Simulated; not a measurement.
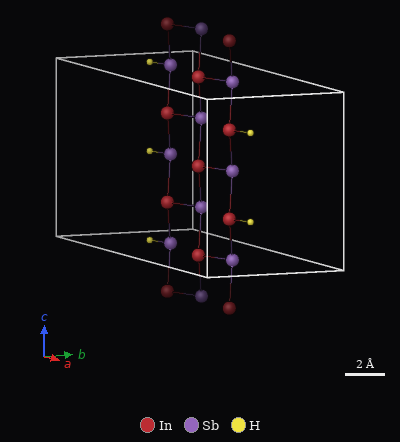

Figure 1. The structure as given in the input (ball-and-stick view of the 2 repeat of the cell, with the vacuum cut short, seen slightly off an axis; neighbours outside the cell are drawn fainter). An atom can appear more than once, as a periodic image.

# Run report: In$_{3}$Sb$_{3}$H$_{2}$, geometry relaxation (part 1 of 4)

System: In$_{3}$Sb$_{3}$H$_{2}$ (8 atoms in the cell).
Method: DFT PBE, scalar-relativistic, plane waves, PAW, no spin polarisation.

The run did not end well. It belongs to a series of runs on one base structure; here: zigzag ribbon, 3 formula units a period, edges capped with H.

### The input
```yaml
crystal:
  lattice:
    - [21.8, 0.0, 0.0]
    - [0.0, 10.1, 0.0]
    - [0.0, 0.0, 4.6766294897]
  atoms:
    - { symbol: In, position: [0.3445184398, 0.4621100961, 0.5] }
    - { symbol: In, position: [0.5303019233, 0.4621100961, 0.0] }
    - { symbol: In, position: [0.7160854069, 0.4621100961, 0.5] }
    - { symbol: Sb, position: [0.2825906119, 0.5378899039, 0.0] }
    - { symbol: Sb, position: [0.4683740955, 0.5378899039, 0.5] }
    - { symbol: Sb, position: [0.6541575791, 0.5378899039, 0.0] }
    - { symbol: H, position: [0.7928763149, 0.5090938225, 0.5] }
    - { symbol: H, position: [0.2071236851, 0.4917162417, 0.0] }
basis:
  ecutwfc: 420
kpoints:
  mp_grid: { grid: [1, 1, 12] }
hamiltonian:
  xc: pbe
scf:
  occupations: { method: gaussian, width: 0.05 }
output:
  forces: true
  stress: true
  eigenvalues: true
  populations: true
  write_density: true
  write_potential: true
  elf: true
  volumetric_format: npy
relax:
  adjacent_minimum: "off"
  f_tol: 0.02
  max_steps: 45
  cell: { fix: [a, b, alpha, beta, gamma], stress_tol: 0.03 }
```

Hardware: 4 threads of Intel Xeon @ 2.50GHz (Skylake/Cascade Lake), 16 GiB of memory available, shared host.

Launched with:
```bash
dft run input.yaml --threads 4 --pin off --max-ram 11264MiB --backend cpu --events-out ev --progress --plain --runs-dir out
```

### Log
```
Engine: dft, x86_64-unknown-linux-gnu
Pseudopotentials: kind: paw
Pseudopotential: In, paw, valence charge 13, recommended cutoff 420 eV (normal), In.paw
Pseudopotential: Sb, paw, valence charge 15, recommended cutoff 420 eV (normal), Sb.paw
Pseudopotential: H, paw, valence charge 1, recommended cutoff 420 eV (normal), H.paw
Functional definition: PBE
  parameter kappa = 0.804
  parameter beta = 0.06672455060314922
  exchange = pbe_x(kappa = kappa, mu = beta*pi^2/3)
  correlation = pbe_c(beta = beta)
Crystal: 8 atoms, lattice volume = 1029.700 Å³
Basis set: ecut = 420 eV, 20083 PW (Γ), exchange–correlation on 300×144×64 points (8 copies of the dense FFT grid, shifted against one another)
Bands: 52, of which v1, the nominal top of the filled ones, is band 43 counted from 1 (42 counted from 0)
Symmetry: 2 space group operations
Space group: Pm (ITA 6), of the structure as read, at distance tolerance 1.0e-4 Å
k-points: 7 of 12
Non-local potential: In, projectors of the file, l = 0: 2, l = 1: 2, l = 2: 2, l = 3: 2
Non-local potential: Sb, projectors of the file, l = 0: 2, l = 1: 2, l = 2: 2, l = 3: 2
Non-local potential: H, projectors of the file, l = 0: 2, l = 1: 1
PAW form: soft (Blöchl's): semilocal exchange-correlation on the pseudo side does not see the compensation charge
PAW one-centre angular grid: In, 590 points (default); XC on 64 Gauss nodes
PAW one-centre angular grid: Sb, 590 points (default); XC on 64 Gauss nodes
PAW one-centre angular grid: H, 110 points (default); XC on 64 Gauss nodes
Initial density: superposition of atomic densities (neutral atoms: chi_scale 0, normalization atom), corrected by the library's trained network
Initial wavefunctions: pseudopotential atomic-orbital guess
Functional: x = pbe(κ = 0.804, μ = 0.2195149727645171), c = pbe(β = 0.06672455060314922)
SCF iter   1: F=—  HF=-36276.006953 eV  |F-HF|=—  |Δ(HF+E_count)|=         —  Δρ=1.49e-3  dr2=7.09e-2  ethr=1.77e-3  ⟨swp⟩=12.3  Hψ=1775  notcnv=0
preconditioner: auto → Resta (q_TF=auto, 1.804 Å⁻¹)  ε∞=1.5  [insulator: Δε(μ)=1.400 eV  Ē_g=12.309 eV  σ=0.050 eV  W_gap=1.00  n_scr=98 (ndim 8)  ℏωp=8.7 eV  f_vac=0.700  D(μ)=0.00/eV (n_scr^D=0)  ε∞_Penn≈1.5  vacuum switching on, ρ_ref=1.1e-2 e/Å³]
SCF iter   2: F=—  HF=-36276.003494 eV  |F-HF|=—  |Δ(HF+E_count)|=   3.46e-3  Δρ=8.20e-4  dr2=2.33e-2  ethr=8.25e-5  ⟨swp⟩=3.1  Hψ=892  notcnv=0  defer=23
SCF iter   3: F=—  HF=-36276.002001 eV  |F-HF|=—  |Δ(HF+E_count)|=   1.49e-3  Δρ=4.23e-4  dr2=4.20e-3  ethr=2.71e-5  ⟨swp⟩=2.3  Hψ=481  notcnv=0  defer=23
SCF iter   4: F=—  HF=-36276.004215 eV  |F-HF|=—  |Δ(HF+E_count)|=   2.21e-3  Δρ=2.23e-4  dr2=2.74e-3  ethr=4.89e-6  ⟨swp⟩=2.7  Hψ=619  notcnv=0  defer=23
SCF iter   5: F=—  HF=-36276.004271 eV  |F-HF|=—  |Δ(HF+E_count)|=   5.61e-5  Δρ=8.18e-5  dr2=8.98e-5  ethr=3.18e-6  ⟨swp⟩=2.0  Hψ=422  notcnv=0  defer=23
SCF iter   6: F=—  HF=-36276.004421 eV  |F-HF|=—  |Δ(HF+E_count)|=   1.50e-4  Δρ=2.82e-5  dr2=2.35e-5  ethr=1.04e-7  ⟨swp⟩=2.0  Hψ=651  notcnv=0  defer=23
SCF iter   7: F=—  HF=-36276.004434 eV  |F-HF|=—  |Δ(HF+E_count)|=   1.33e-5  Δρ=1.53e-5  dr2=1.34e-5  ethr=2.73e-8  ⟨swp⟩=2.0  Hψ=416  notcnv=0  defer=23
SCF iter   8: F=—  HF=-36276.004433 eV  |F-HF|=—  |Δ(HF+E_count)|=   1.17e-6  Δρ=7.43e-6  dr2=5.21e-7  ethr=1.55e-8  ⟨swp⟩=2.0  Hψ=392  notcnv=0  defer=23
SCF iter   9: F=—  HF=-36276.004435 eV  |F-HF|=—  |Δ(HF+E_count)|=   1.98e-6  Δρ=2.33e-6  dr2=1.02e-7  ethr=1.16e-10  ⟨swp⟩=23.0  Hψ=3164  notcnv=0
SCF iter  10: F=-36276.004435 eV  HF=-36276.004435 eV  |F-HF|=1.31e-8  |Δ(HF+E_count)|=   1.03e-7  Δρ=7.68e-7  dr2=1.11e-8  ethr=1.16e-10  ⟨swp⟩=12.9  Hψ=2575  notcnv=0
SCF 1 converged in 10 iterations: F = -36276.004435 eV  dr2 = 1.11e-8
  greatest PAW one-centre occupation: 0.995 electrons in one spin orbital (limit 2), on the Sb atom at site 3 (counted from 0), in its partial waves of l = 2
relax step   1: F+E_penalty+E_count = -36276.00443533 eV  Δ(F+E_penalty+E_count) = +0.000e0 eV  max|allowed force component| = 5.376e-1 eV/Å  Δτ_max = 0.0000 Å  P = -0.037 GPa  Ω = 1029.700 Å³  fix = [a, b, alpha, beta, gamma]  reactions: a -0.056, b +0.021 GPa; gamma -0.049 GPa/rad  (10 SCF iters, dr2 threshold 1.00e-7 eV, accepted)
Crystal: 8 atoms, lattice volume = 1029.134 Å³
Initial density: handed on by an earlier stage of this run
Initial wavefunctions: those handed on with the density
iter 1 solved again at ethr=1.50e-4 eV; its pass at ethr=3.10e-3 eV (dr2=1.29e-1 eV) is discarded
SCF iter   1: F=—  HF=-36276.193170 eV  |F-HF|=—  |Δ(HF+E_count)|=         —  Δρ=3.53e-3  dr2=1.30e-1  ethr=1.50e-4  ⟨swp⟩=2.0  Hψ=1791  notcnv=0
preconditioner: auto → Resta (q_TF=auto, 1.804 Å⁻¹)  ε∞=1.5  [insulator: Δε(μ)=1.477 eV  Ē_g=12.336 eV  σ=0.050 eV  W_gap=1.00  n_scr=98 (ndim 8)  ℏωp=8.7 eV  f_vac=0.700  D(μ)=0.00/eV (n_scr^D=0)  ε∞_Penn≈1.5  vacuum switching on, ρ_ref=1.1e-2 e/Å³]
SCF iter   2: F=—  HF=-36276.174004 eV  |F-HF|=—  |Δ(HF+E_count)|=   1.92e-2  Δρ=1.82e-3  dr2=5.51e-2  ethr=1.50e-4  ⟨swp⟩=5.1  Hψ=579  notcnv=0
SCF iter   3: F=—  HF=-36276.173279 eV  |F-HF|=—  |Δ(HF+E_count)|=   7.26e-4  Δρ=9.82e-4  dr2=4.15e-2  ethr=6.41e-5  ⟨swp⟩=3.0  Hψ=544  notcnv=0  defer=23
SCF iter   4: F=—  HF=-36276.166423 eV  |F-HF|=—  |Δ(HF+E_count)|=   6.86e-3  Δρ=2.30e-4  dr2=6.17e-4  ethr=4.83e-5  ⟨swp⟩=2.0  Hψ=421  notcnv=0  defer=23
SCF iter   5: F=—  HF=-36276.166579 eV  |F-HF|=—  |Δ(HF+E_count)|=   1.56e-4  Δρ=9.31e-5  dr2=2.10e-4  ethr=7.17e-7  ⟨swp⟩=2.4  Hψ=565  notcnv=0  defer=23
SCF iter   6: F=—  HF=-36276.166580 eV  |F-HF|=—  |Δ(HF+E_count)|=   6.68e-7  Δρ=4.10e-5  dr2=4.97e-5  ethr=2.44e-7  ⟨swp⟩=2.0  Hψ=393  notcnv=0  defer=23
SCF iter   7: F=—  HF=-36276.166580 eV  |F-HF|=—  |Δ(HF+E_count)|=   6.76e-9  Δρ=1.75e-5  dr2=4.12e-6  ethr=5.78e-8  ⟨swp⟩=2.0  Hψ=392  notcnv=0  defer=23
SCF iter   8: F=-36276.166582 eV  HF=-36276.166582 eV  |F-HF|=1.72e-7  |Δ(HF+E_count)|=   1.89e-6  Δρ=4.96e-6  dr2=3.02e-7  ethr=9.30e-10  ⟨swp⟩=21.1  Hψ=3345  notcnv=0
SCF 2 converged in 8 iterations: F = -36276.166582 eV  dr2 = 3.02e-7
  greatest PAW one-centre occupation: 0.996 electrons in one spin orbital (limit 2), on the Sb atom at site 3 (counted from 0), in its partial waves of l = 2
relax step   2: F+E_penalty+E_count = -36276.16658210 eV  Δ(F+E_penalty+E_count) = -1.621e-1 eV  max|allowed force component| = 5.053e-1 eV/Å  Δτ_max = 0.1948 Å  P = -0.088 GPa  Ω = 1029.134 Å³  energy of the carried Pulay correction = +3.537e-5 eV  fix = [a, b, alpha, beta, gamma]  reactions: a -0.224, b -0.018 GPa; gamma +0.088 GPa/rad  (8 SCF iters, dr2 threshold 8.00e-7 eV, accepted)
[... from here on the SCF iterations and repeated set-up lines of each step are left out, up to the last step ...]
SCF 3 converged in 8 iterations: F = -36276.221966 eV  dr2 = 1.24e-7
relax step   3: F+E_penalty+E_count = -36276.22196586 eV  Δ(F+E_penalty+E_count) = -5.538e-2 eV  max|allowed force component| = 1.002e-1 eV/Å  Δτ_max = 0.1645 Å  P = +0.001 GPa  Ω = 1027.675 Å³  energy of the carried Pulay correction = +1.267e-4 eV  fix = [a, b, alpha, beta, gamma]  reactions: a +0.029, b +0.022 GPa; gamma -0.004 GPa/rad  (8 SCF iters, dr2 threshold 8.00e-7 eV, accepted)
SCF 4 converged in 8 iterations: F = -36276.271590 eV  dr2 = 2.36e-7
relax step   4: F+E_penalty+E_count = -36276.27159033 eV  Δ(F+E_penalty+E_count) = -4.962e-2 eV  max|allowed force component| = 1.556e-1 eV/Å  Δτ_max = 0.1973 Å  P = -0.007 GPa  Ω = 1024.923 Å³  energy of the carried Pulay correction = +2.993e-4 eV  fix = [a, b, alpha, beta, gamma]  reactions: a -0.016, b +0.017 GPa; gamma +0.009 GPa/rad  (8 SCF iters, dr2 threshold 6.27e-7 eV, accepted)
SCF 5 converged in 8 iterations: F = -36276.320035 eV  dr2 = 5.82e-7
relax step   5: F+E_penalty+E_count = -36276.32003467 eV  Δ(F+E_penalty+E_count) = -4.844e-2 eV  max|allowed force component| = 1.351e-1 eV/Å  Δτ_max = 0.1953 Å  P = -0.022 GPa  Ω = 1021.349 Å³  energy of the carried Pulay correction = +5.241e-4 eV  fix = [a, b, alpha, beta, gamma]  reactions: a -0.025, b +0.005 GPa; gamma +0.009 GPa/rad  (8 SCF iters, dr2 threshold 8.00e-7 eV, accepted)
SCF 6 converged in 10 iterations: F = -36276.347979 eV  dr2 = 5.77e-9
relax step   6: F+E_penalty+E_count = -36276.34797855 eV  Δ(F+E_penalty+E_count) = -2.794e-2 eV  max|allowed force component| = 3.532e-1 eV/Å  Δτ_max = 0.1956 Å  P = -0.093 GPa  Ω = 1019.360 Å³  energy of the carried Pulay correction = +6.496e-4 eV  fix = [a, b, alpha, beta, gamma]  reactions: a -0.200, b -0.036 GPa; gamma +0.010 GPa/rad  (10 SCF iters, dr2 threshold 8.00e-7 eV, accepted)
SCF 7 converged in 8 iterations: F = -36276.391031 eV  dr2 = 1.52e-7
relax step   7: F+E_penalty+E_count = -36276.39103144 eV  Δ(F+E_penalty+E_count) = -4.305e-2 eV  max|allowed force component| = 1.779e-1 eV/Å  Δτ_max = 0.1947 Å  P = -0.071 GPa  Ω = 1018.278 Å³  energy of the carried Pulay correction = +7.179e-4 eV  fix = [a, b, alpha, beta, gamma]  reactions: a -0.194, b +0.047 GPa; gamma -0.017 GPa/rad  (8 SCF iters, dr2 threshold 8.00e-7 eV, accepted)
SCF 8 converged in 8 iterations: F = -36276.417031 eV  dr2 = 2.89e-7
relax step   8: F+E_penalty+E_count = -36276.41703139 eV  Δ(F+E_penalty+E_count) = -2.600e-2 eV  max|allowed force component| = 3.481e-1 eV/Å  Δτ_max = 0.1957 Å  P = -0.125 GPa  Ω = 1016.483 Å³  energy of the carried Pulay correction = +8.314e-4 eV  fix = [a, b, alpha, beta, gamma]  reactions: a -0.232, b -0.068 GPa; gamma +0.021 GPa/rad  (8 SCF iters, dr2 threshold 8.00e-7 eV, accepted)
SCF 9 converged in 8 iterations: F = -36276.454337 eV  dr2 = 3.56e-7
relax step   9: F+E_penalty+E_count = -36276.45433698 eV  Δ(F+E_penalty+E_count) = -3.731e-2 eV  max|allowed force component| = 1.748e-1 eV/Å  Δτ_max = 0.1932 Å  P = -0.081 GPa  Ω = 1016.198 Å³  energy of the carried Pulay correction = +8.495e-4 eV  fix = [a, b, alpha, beta, gamma]  reactions: a -0.185, b -0.021 GPa; gamma +0.033 GPa/rad  (8 SCF iters, dr2 threshold 8.00e-7 eV, accepted)
SCF 10 converged in 7 iterations: F = -36276.482011 eV  dr2 = 5.24e-7
relax step  10: F+E_penalty+E_count = -36276.48201124 eV  Δ(F+E_penalty+E_count) = -2.767e-2 eV  max|allowed force component| = 9.812e-2 eV/Å  Δτ_max = 0.1940 Å  P = -0.028 GPa  Ω = 1015.182 Å³  energy of the carried Pulay correction = +9.138e-4 eV  fix = [a, b, alpha, beta, gamma]  reactions: a -0.080, b +0.012 GPa; gamma -0.000 GPa/rad  (7 SCF iters, dr2 threshold 8.00e-7 eV, accepted)
SCF 11 converged in 8 iterations: F = -36276.506753 eV  dr2 = 2.49e-7
relax step  11: F+E_penalty+E_count = -36276.50675265 eV  Δ(F+E_penalty+E_count) = -2.474e-2 eV  max|allowed force component| = 2.037e-1 eV/Å  Δτ_max = 0.1950 Å  P = -0.068 GPa  Ω = 1013.314 Å³  energy of the carried Pulay correction = +1.032e-3 eV  fix = [a, b, alpha, beta, gamma]  reactions: a -0.126, b -0.044 GPa; gamma -0.011 GPa/rad  (8 SCF iters, dr2 threshold 6.02e-7 eV, accepted)
SCF 12 converged in 8 iterations: F = -36276.530647 eV  dr2 = 2.67e-7
relax step  12: F+E_penalty+E_count = -36276.53064693 eV  Δ(F+E_penalty+E_count) = -2.389e-2 eV  max|allowed force component| = 1.253e-1 eV/Å  Δτ_max = 0.1974 Å  P = -0.005 GPa  Ω = 1012.089 Å³  energy of the carried Pulay correction = +1.110e-3 eV  fix = [a, b, alpha, beta, gamma]  reactions: a -0.029, b +0.054 GPa; gamma +0.010 GPa/rad  (8 SCF iters, dr2 threshold 8.00e-7 eV, accepted)
SCF 13 converged in 8 iterations: F = -36276.545430 eV  dr2 = 1.63e-7
relax step  13: F+E_penalty+E_count = -36276.54543013 eV  Δ(F+E_penalty+E_count) = -1.478e-2 eV  max|allowed force component| = 4.043e-1 eV/Å  Δτ_max = 0.1904 Å  P = -0.079 GPa  Ω = 1010.343 Å³  energy of the carried Pulay correction = +1.221e-3 eV  fix = [a, b, alpha, beta, gamma]  reactions: a -0.101, b -0.107 GPa; gamma -0.001 GPa/rad  (8 SCF iters, dr2 threshold 8.00e-7 eV, accepted)
SCF 14 converged in 8 iterations: F = -36276.568172 eV  dr2 = 9.09e-8
relax step  14: F+E_penalty+E_count = -36276.56817209 eV  Δ(F+E_penalty+E_count) = -2.274e-2 eV  max|allowed force component| = 2.296e-1 eV/Å  Δτ_max = 0.1942 Å  P = -0.071 GPa  Ω = 1009.558 Å³  energy of the carried Pulay correction = +1.271e-3 eV  fix = [a, b, alpha, beta, gamma]  reactions: a -0.098, b -0.070 GPa; gamma +0.002 GPa/rad  (8 SCF iters, dr2 threshold 8.00e-7 eV, accepted)
SCF 15 converged in 8 iterations: F = -36276.588079 eV  dr2 = 1.18e-7
relax step  15: F+E_penalty+E_count = -36276.58807945 eV  Δ(F+E_penalty+E_count) = -1.991e-2 eV  max|allowed force component| = 6.193e-2 eV/Å  Δτ_max = 0.1944 Å  P = -0.038 GPa  Ω = 1009.297 Å³  energy of the carried Pulay correction = +1.288e-3 eV  fix = [a, b, alpha, beta, gamma]  reactions: a -0.084, b -0.014 GPa; gamma +0.009 GPa/rad  (8 SCF iters, dr2 threshold 8.00e-7 eV, accepted)
SCF 16 converged in 8 iterations: F = -36276.602245 eV  dr2 = 1.16e-7
relax step  16: F+E_penalty+E_count = -36276.60224520 eV  Δ(F+E_penalty+E_count) = -1.417e-2 eV  max|allowed force component| = 1.372e-1 eV/Å  Δτ_max = 0.1985 Å  P = -0.054 GPa  Ω = 1007.800 Å³  energy of the carried Pulay correction = +1.384e-3 eV  fix = [a, b, alpha, beta, gamma]  reactions: a -0.083, b -0.057 GPa; gamma -0.012 GPa/rad  (8 SCF iters, dr2 threshold 2.40e-7 eV, accepted)
SCF 17 converged in 8 iterations: F = -36276.615827 eV  dr2 = 1.48e-7
relax step  17: F+E_penalty+E_count = -36276.61582682 eV  Δ(F+E_penalty+E_count) = -1.358e-2 eV  max|allowed force component| = 1.210e-1 eV/Å  Δτ_max = 0.1966 Å  P = -0.045 GPa  Ω = 1007.365 Å³  energy of the carried Pulay correction = +1.411e-3 eV  fix = [a, b, alpha, beta, gamma]  reactions: a -0.080, b -0.030 GPa; gamma -0.011 GPa/rad  (8 SCF iters, dr2 threshold 8.00e-7 eV, accepted)
SCF 18 converged in 8 iterations: F = -36276.630789 eV  dr2 = 1.76e-7
relax step  18: F+E_penalty+E_count = -36276.63078875 eV  Δ(F+E_penalty+E_count) = -1.496e-2 eV  max|allowed force component| = 7.772e-2 eV/Å  Δτ_max = 0.1921 Å  P = -0.012 GPa  Ω = 1006.471 Å³  energy of the carried Pulay correction = +1.468e-3 eV  fix = [a, b, alpha, beta, gamma]  reactions: a -0.036, b +0.018 GPa; gamma -0.015 GPa/rad  (8 SCF iters, dr2 threshold 8.00e-7 eV, accepted)
SCF 19 converged in 8 iterations: F = -36276.629873 eV  dr2 = 1.14e-7
relax step  19: F+E_penalty+E_count = -36276.62987325 eV  Δ(F+E_penalty+E_count) = +9.155e-4 eV  max|allowed force component| = 4.296e-1 eV/Å  Δτ_max = 0.1959 Å  P = -0.069 GPa  Ω = 1005.314 Å³  energy of the carried Pulay correction = +1.542e-3 eV  fix = [a, b, alpha, beta, gamma]  (8 SCF iters, dr2 threshold 3.77e-7 eV, rejected (line search))
SCF 20 converged in 12 iterations: F = -36276.637305 eV  dr2 = 1.28e-11
relax step  20: F+E_penalty+E_count = -36276.63730547 eV  Δ(F+E_penalty+E_count) = -6.517e-3 eV  max|allowed force component| = 5.152e-2 eV/Å  Δτ_max = 0.0946 Å  P = -0.017 GPa  Ω = 1005.948 Å³  energy of the carried Pulay correction = +1.502e-3 eV  fix = [a, b, alpha, beta, gamma]  reactions: a -0.038, b -0.003 GPa; gamma -0.007 GPa/rad  (12 SCF iters, accepted)
SCF 21 converged in 8 iterations: F = -36276.643764 eV  dr2 = 2.92e-8
relax step  21: F+E_penalty+E_count = -36276.64376421 eV  Δ(F+E_penalty+E_count) = -6.459e-3 eV  max|allowed force component| = 6.816e-2 eV/Å  Δτ_max = 0.0988 Å  P = -0.021 GPa  Ω = 1005.155 Å³  energy of the carried Pulay correction = +1.553e-3 eV  fix = [a, b, alpha, beta, gamma]  reactions: a -0.040, b -0.014 GPa; gamma -0.007 GPa/rad  (8 SCF iters, dr2 threshold 1.66e-7 eV, accepted)
SCF 22 converged in 8 iterations: F = -36276.651495 eV  dr2 = 4.55e-8
relax step  22: F+E_penalty+E_count = -36276.65149465 eV  Δ(F+E_penalty+E_count) = -7.730e-3 eV  max|allowed force component| = 9.154e-2 eV/Å  Δτ_max = 0.1427 Å  P = -0.028 GPa  Ω = 1004.255 Å³  energy of the carried Pulay correction = +1.610e-3 eV  fix = [a, b, alpha, beta, gamma]  reactions: a -0.044, b -0.032 GPa; gamma -0.012 GPa/rad  (8 SCF iters, dr2 threshold 2.90e-7 eV, accepted)
SCF 23 converged in 8 iterations: F = -36276.661190 eV  dr2 = 1.13e-7
relax step  23: F+E_penalty+E_count = -36276.66119027 eV  Δ(F+E_penalty+E_count) = -9.696e-3 eV  max|allowed force component| = 1.008e-1 eV/Å  Δτ_max = 0.1950 Å  P = -0.036 GPa  Ω = 1003.216 Å³  energy of the carried Pulay correction = +1.677e-3 eV  fix = [a, b, alpha, beta, gamma]  reactions: a -0.043, b -0.058 GPa; gamma -0.015 GPa/rad  (8 SCF iters, dr2 threshold 5.24e-7 eV, accepted)
SCF 24 converged in 8 iterations: F = -36276.670075 eV  dr2 = 1.16e-7
relax step  24: F+E_penalty+E_count = -36276.67007508 eV  Δ(F+E_penalty+E_count) = -8.885e-3 eV  max|allowed force component| = 1.301e-1 eV/Å  Δτ_max = 0.1906 Å  P = -0.038 GPa  Ω = 1002.490 Å³  energy of the carried Pulay correction = +1.723e-3 eV  fix = [a, b, alpha, beta, gamma]  reactions: a -0.040, b -0.066 GPa; gamma -0.012 GPa/rad  (8 SCF iters, dr2 threshold 6.35e-7 eV, accepted)
SCF 25 converged in 8 iterations: F = -36276.678932 eV  dr2 = 1.42e-7
```

Cost: the PBE cell relaxation behind this (8 atoms in its input) lasted 8.7 min of wall time on 4 threads of Intel Xeon Platinum 8259CL (Skylake/Cascade Lake). The machine was shared with other jobs. The program was a development build.
